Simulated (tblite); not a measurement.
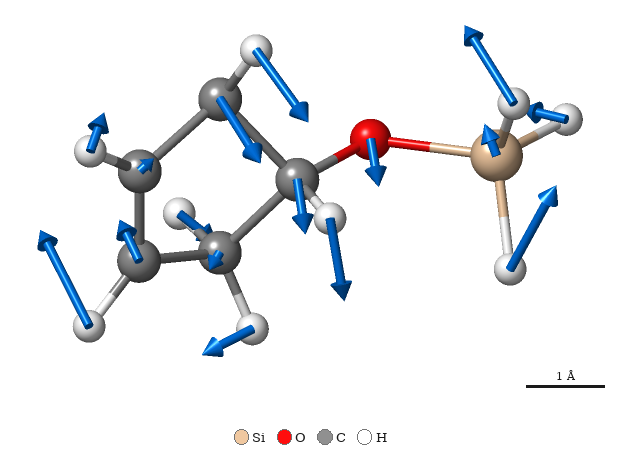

This is a relaxation of C5H9OSi (multiplicity 2). The starting structure is drawn; blue arrows show the displacements, at their true length. The two geometries are superimposed by the best rigid fit.

The picture is a ball-and-stick view, seen from a free direction.

All numbers below come from GFN2-xTB geometry optimisation, gas phase (tblite). 

Question: Which element moves most?

Answer: Hydrogen: up to 1.64 Å, against 1.21 Å for carbon.

Question: What did the optimiser do to the structure, and how much energy did it gain?

Answer: The largest move after the best rigid fit is that of an H atom, 1.64 Å. Largest moves by element: H 1.64 Å, C 1.21 Å, O 0.65 Å, Si 0.44 Å. Some distances before and after: C–C 1.508 → 1.376 Å, O–Si 1.720 → 1.616 Å, C–H 1.121 → 1.073 Å, C–O 1.361 → 1.405 Å. Bond angles that change, for instance: Si–O–C 114.0° → 131.6°, C–C–H 109.8° → 127.2°, C–C–H 111.0° → 122.2°. Among other motions, torsion angles change about C–O by about 65°. Over 159 geometry steps the energy falls by 1.502 eV. The run took 1.6 s on 1 thread of Arm Neoverse N1, with other jobs on the host.
